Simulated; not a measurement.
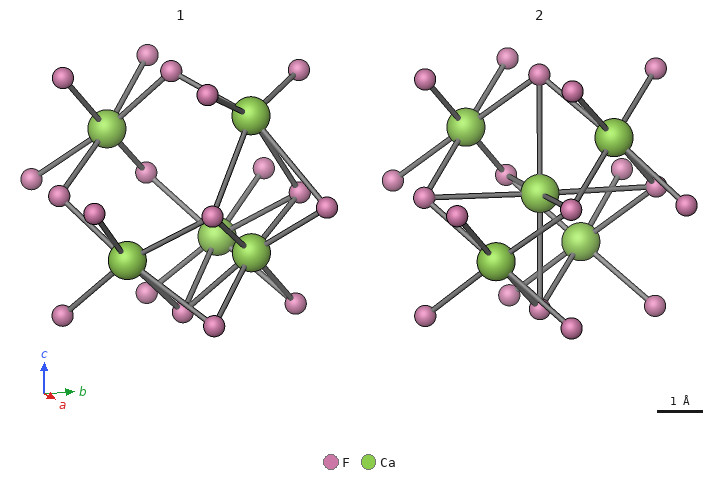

Two geometries of a defect cell of composition F$_{63}$Ca$_{33}$ (cell charge −1), drawn at one scale. One is the start of a relaxation, the other its converged end. The picture is a ball-and-stick view of the atoms within 4.2 Å of the atom that moves most (axes of the cell of the calculation (origin shifted)), seen slightly off an axis.

Level of theory: DFT, PBEsol, PAW, plane waves. Set-up: plane-wave cutoff 420 eV; k-point mesh 1 × 1 × 1; mesh shifted by (0.25, 0.25, 0.25); no spin polarisation; atoms relaxed in a fixed cell; force threshold 0.03 eV/Å; at most 80 steps.

> Which one is relaxed?

Structure 1 is the relaxed one. The atom that moves furthest is a Ca atom (2.20 Å along [1 1 −1]). By element the largest moves are Ca 2.20 Å, F 0.25 Å. The cell doesn't change. Near-neighbour distances that change, for instance: Ca–Ca 2.353 → 4.538 Å, Ca–F 2.718 → 4.530 Å, Ca–F 2.719 → 4.507 Å, Ca–F 3.812 → 2.293 Å. New bonds form, among them: Ca–F (3.81 → 2.29 Å), Ca–F (3.81 → 2.35 Å). Bonds break, among them: Ca–F (2.72 → 4.51 Å), Ca–F (2.72 → 4.53 Å). Among the angles between lasting bonds that change: F–Ca–F 90.4° → 121.5°, F–Ca–F 90.9° → 110.7°. The energy falls by 6.300 eV per cell of the calculation in 18 geometry steps. Largest force component: 1.4 eV/Å at the start, 0.015 eV/Å at the end. The run took 35 s on 1 × NVIDIA GB300 Max-Q with 8 threads of Arm Neoverse-V2, peak memory 2.1 GiB.

Limits of the set-up: the cell is charged, on a uniform background, and energies carry no finite-size correction.
